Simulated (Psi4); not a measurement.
Single-point calculation of CH$_{2}$BFN

- system: CH$_{2}$BFN, multiplicity 2
- method: PBE/def2-SVP, UKS, dispersion D3(BJ) (Psi4 1.11)

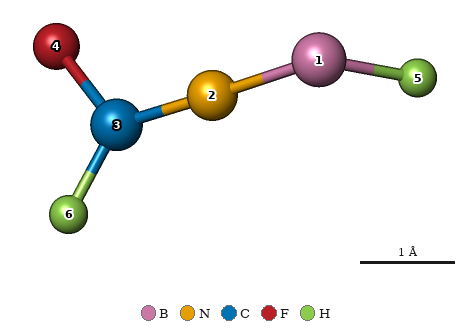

Figure 1. The structure (ball-and-stick view, seen at a tilt; atoms are numbered from 1 in the order of the input). Bond lengths as drawn: B–H 1.20 Å, B–N 1.36 Å, C–F 1.34 Å, C–H 1.09 Å and C–N 1.22 Å.

## Results in brief

```tsv
quantity	value
outcome	converged
total energy	−218.282065 hartree
dispersion energy	−0.003113 hartree
basis functions	66
⟨S²⟩	0.759
dipole moment	1.49 D
hardware	1 thread of Intel Xeon @ 2.90GHz (Ice Lake), 32 GiB of memory available, shared host
wall time	7.8 s
peak memory	0.44 GiB
```

## The input (input.dat)
```
memory 1600 mb

molecule {
  0 2
  B     -0.480500     1.089800     0.570900
  N      0.018600    -0.008400    -0.066500
  C      0.466800    -1.006900    -0.611700
  F      0.739900    -2.132000     0.060700
  H     -1.666300     1.214200     0.659800
  H      0.698200    -1.122000    -1.669000
  symmetry c1
}

set {
  reference uks
}

energy("pbe-d3bj2b/def2-SVP")
```

Launch command:
```bash
psi4 -n 1 input.dat output.dat
```

## What the program printed
```
Psi4 1.11 release

   => Loading Basis Set <=

    Name: DEF2-SVP
    Role: ORBITAL
    Keyword: BASIS

   => PBE-D3(BJ): Empirical Dispersion <=

        s6 =       1.000000
        s8 =       0.787500
        a1 =       0.428900
        a2 =       4.440700

         ---------------------------------------------------------
                                   SCF
                              UKS Reference
                        1 Threads,   1525 MiB Core
         ---------------------------------------------------------

  ==> Geometry <==

    Molecular point group: c1
    Full point group: C1

    Geometry (in Angstrom), charge = 0, multiplicity = 2:

       Center              X                  Y                   Z               Mass
    ------------   -----------------  -----------------  -----------------  -----------------
         B           -0.715794992775     1.789725139309     0.602786949778    11.009305360000
         N           -0.216694992775     0.691525139309    -0.034613050222    14.003074004430
         C            0.231505007225    -0.306974860691    -0.579813050222    12.000000000000
         F            0.504605007225    -1.432074860691     0.092586949778    18.998403162730
         H           -1.901594992775     1.914125139309     0.691686949778     1.007825032230
         H            0.462905007225    -0.422074860691    -1.637113050222     1.007825032230

  Running in c1 symmetry.

  Rotational constants: A =      1.62882  B =      0.16272  C =      0.15055 [cm^-1]
  Rotational constants: A =  48830.76157  B =   4878.10274  C =   4513.35787 [MHz]
  Nuclear repulsion =   94.904127917443319

  Charge       = 0
  Multiplicity = 2
  Electrons    = 29
  Nalpha       = 15
  Nbeta        = 14

  ==> Algorithm <==

  SCF Algorithm Type is DF.
  DIIS enabled.
  MOM disabled.
  Fractional occupation disabled.
  Guess Type is SAD.
  Energy threshold   = 1.00e-06
  Density threshold  = 1.00e-06
  Integral threshold = 1.00e-12

  ==> Primary Basis <==

  Basis Set: DEF2-SVP
    Blend: DEF2-SVP
    Number of shells: 30
    Number of basis functions: 66
    Number of Cartesian functions: 70
    Spherical Harmonics?: true
    Max angular momentum: 2

  ==> DFT Potential <==

   => LibXC <=

    Version 7.1.2

   => Composite Functional: PBE-D3BJ2B <=

    PBE GGA Exchange-Correlation Functional

    Deriv               =              1
    GGA                 =           TRUE
    Meta                =          FALSE

    Exchange Hybrid     =          FALSE
    MP2 Hybrid          =          FALSE

   => Exchange Functionals <=

    1.0000     XC_GGA_X_PBE

   => Correlation Functionals <=

    1.0000     XC_GGA_C_PBE

   => LibXC Density Thresholds  <==

    XC_GGA_C_PBE:  1.00E-12
    XC_GGA_X_PBE:  1.00E-15

   => Molecular Quadrature <=

    Radial Scheme          =       TREUTLER
    Pruning Scheme         =           NONE
    Nuclear Scheme         =       TREUTLER

    Blocking Scheme        =         OCTREE
    BS radius alpha        =              1
    Pruning alpha          =              1
    Radial Points          =             75
    Spherical Points       =            302
    Total Points           =         130480
    Total Blocks           =           1034
    Max Points             =            256
    Max Functions          =             65
    Weights Tolerance      =       1.00E-15

   => Loading Basis Set <=

    Name: (DEF2-SVP AUX)
    Role: JKFIT
    Keyword: DF_BASIS_SCF

  ==> Integral Setup <==

  DFHelper Memory: AOs need 0.013 GiB; user supplied 0.907 GiB.
  SCF_SUBTYPE=INCORE selected. In-core MEM_DF algorithm will be used.
  Using in-core AOs.

  ==> MemDFJK: Density-Fitted J/K Matrices <==

    J tasked:                   Yes
    K tasked:                    No
    wK tasked:                   No
    Memory [MiB]:               929
    Algorithm:                 Core
    Schwarz Cutoff:           1E-12
    Mask sparsity (%):       1.1019
    Fitting Condition:        1E-10

   => Auxiliary Basis Set <=

  Basis Set: (DEF2-SVP AUX)
    Blend: DEF2-UNIVERSAL-JKFIT
    Number of shells: 112
    Number of basis functions: 340
    Number of Cartesian functions: 404
    Spherical Harmonics?: true
    Max angular momentum: 4

  Cached 100.0% of DFT collocation blocks in 0.210 [GiB].

  Minimum eigenvalue in the overlap matrix is 6.7418570387E-03.
  Reciprocal condition number of the overlap matrix is 1.4825149707E-03.
    Using symmetric orthogonalization.

  ==> Pre-Iterations <==

  SCF Guess: Superposition of Atomic Densities via on-the-fly atomic UHF (no occupation information).

   -------------------------
    Irrep   Nso     Nmo
   -------------------------
     A         66      66
   -------------------------
    Total      66      66
   -------------------------

  ==> Iterations <==

                           Total Energy        Delta E     RMS |[F,P]|

   @DF-UKS iter SAD:  -217.89572146009570   -2.17896e+02   0.00000e+00
   @DF-UKS iter   1:  -218.00327557500745   -1.07554e-01   1.13633e-02 ADIIS/DIIS
   @DF-UKS iter   2:  -217.00550849077391    9.97767e-01   2.20955e-02 ADIIS/DIIS
   @DF-UKS iter   3:  -218.26077213777174   -1.25526e+00   2.69356e-03 ADIIS/DIIS
   @DF-UKS iter   4:  -218.27195019469536   -1.11781e-02   1.81097e-03 ADIIS/DIIS
   @DF-UKS iter   5:  -218.27867119863029   -6.72100e-03   1.17044e-03 ADIIS/DIIS
   @DF-UKS iter   6:  -218.28199376749421   -3.32257e-03   1.78444e-04 ADIIS/DIIS
   @DF-UKS iter   7:  -218.28204991815343   -5.61507e-05   9.27060e-05 DIIS
   @DF-UKS iter   8:  -218.28206446632183   -1.45482e-05   1.29705e-05 DIIS
   @DF-UKS iter   9:  -218.28206516478463   -6.98463e-07   3.53677e-06 DIIS
   @DF-UKS iter  10:  -218.28206523549031   -7.07057e-08   1.21959e-06 DIIS
   @DF-UKS iter  11:  -218.28206524405044   -8.56014e-09   2.78220e-07 DIIS
  Energy and wave function converged.

  ==> Post-Iterations <==

   Electrons on quadrature grid:
      Nalpha   =   14.9999979458 ; deviation = -2.054e-06
      Nbeta    =   13.9999983073 ; deviation = -1.693e-06
      Ntotal   =   28.9999962531 ; deviation = -3.747e-06

   @Spin Contamination Metric:   8.914292064E-03
   @S^2 Expected:                7.500000000E-01
   @S^2 Observed:                7.589142921E-01
   @S   Expected:                5.000000000E-01
   @S   Observed:                5.000000000E-01

    Orbital Energies [Eh]
    ---------------------

    Alpha Occupied:

       1A    -24.290427     2A    -14.018633     3A    -10.028241
       4A     -6.552545     5A     -1.126790     6A     -0.850936
       7A     -0.607064     8A     -0.529966     9A     -0.494941
      10A     -0.436688    11A     -0.373443    12A     -0.348781
      13A     -0.318380    14A     -0.280215    15A     -0.179757

    Alpha Virtual:

      16A     -0.059738    17A     -0.039863    18A      0.064668
      19A      0.102832    20A      0.147960    21A      0.167512
      22A      0.188522    23A      0.241206    24A      0.269944
      25A      0.289230    26A      0.331089    27A      0.404131
      28A      0.433966    29A      0.543280    30A      0.586513
      31A      0.615079    32A      0.725054    33A      0.825757
      34A      0.846427    35A      0.896323    36A      0.905011
      37A      0.988233    38A      1.039552    39A      1.069573
      40A      1.202811    41A      1.219205    42A      1.305053
      43A      1.321742    44A      1.364857    45A      1.420652
      46A      1.512100    47A      1.598388    48A      1.671195
      49A      1.696811    50A      1.727559    51A      1.789728
      52A      1.860848    53A      1.916867    54A      2.116890
      55A      2.185180    56A      2.255017    57A      2.463065
      58A      2.552388    59A      2.804602    60A      2.897173
      61A      2.984393    62A      3.035628    63A      3.213976
      64A      3.265109    65A      3.492812    66A      3.717890

    Beta Occupied:

       1A    -24.289247     2A    -14.020550     3A    -10.023808
       4A     -6.542335     5A     -1.124181     6A     -0.849866
       7A     -0.599662     8A     -0.525226     9A     -0.492900
      10A     -0.427141    11A     -0.366189    12A     -0.346965
      13A     -0.306930    14A     -0.279027

    Beta Virtual:

      15A     -0.111485    16A     -0.038252    17A     -0.012850
      18A      0.068483    19A      0.112336    20A      0.153862
      21A      0.179451    22A      0.206937    23A      0.275936
      24A      0.292865    25A      0.305798    26A      0.346932
      27A      0.410385    28A      0.453013    29A      0.546215
      30A      0.590150    31A      0.630959    32A      0.740733
      33A      0.835526    34A      0.850274    35A      0.897689
      36A      0.952467    37A      1.036188    38A      1.048359
      39A      1.075615    40A      1.219442    41A      1.236808
      42A      1.310308    43A      1.328907    44A      1.376299
      45A      1.433449    46A      1.517393    47A      1.621608
      48A      1.677919    49A      1.704231    50A      1.734870
      51A      1.805317    52A      1.873786    53A      1.934391
      54A      2.118509    55A      2.186720    56A      2.258856
      57A      2.474738    58A      2.556595    59A      2.815506
      60A      2.899067    61A      2.989705    62A      3.039015
      63A      3.220662    64A      3.266808    65A      3.494784
      66A      3.720018

    Final Occupation by Irrep:
              A
    DOCC [    14 ]
    SOCC [     1 ]
    NA   [    15 ]
    NB   [    14 ]

  @DF-UKS Final Energy:  -218.28206524405044

   => Energetics <=

    Nuclear Repulsion Energy =             94.9041279174433186
    One-Electron Energy =                -486.2440883742071946
    Two-Electron Energy =                 200.3388471913456783
    DFT Exchange-Correlation Energy =     -27.2778388518359733
    Empirical Dispersion Energy =          -0.0031131267962391
    VV10 Nonlocal Energy =                  0.0000000000000000
    Total Energy =                       -218.2820652440504432

  UHF NO Occupations:
  HONO-2 :   13  A 1.9988022
  HONO-1 :   14  A 1.9971112
  HONO-0 :   15  A 1.0000000
  LUNO+0 :   16  A 0.0028888
  LUNO+1 :   17  A 0.0011978
  LUNO+2 :   18  A 0.0001721
  LUNO+3 :   19  A 0.0000843

Computation Completed

Properties will be evaluated at   0.000000,   0.000000,   0.000000 [a0]

Properties computed using the SCF density matrix

 Multipole Moments:

 ------------------------------------------------------------------------------------
     Multipole            Electronic (a.u.)      Nuclear  (a.u.)        Total (a.u.)
 ------------------------------------------------------------------------------------

 L = 1.  Multiply by 2.5417464519 to convert [e a0] to [Debye]
 Dipole X            :          1.1867070           -1.1414981            0.0452088
 Dipole Y            :         -1.2269676            1.0409160           -0.1860515
 Dipole Z            :          0.9940234           -1.5484009           -0.5543775
 Magnitude           :                                                    0.5865095

 ------------------------------------------------------------------------------------

	total time  =          7 seconds =       0.12 minutes

    Psi4 run time: 0:00:06.67
```
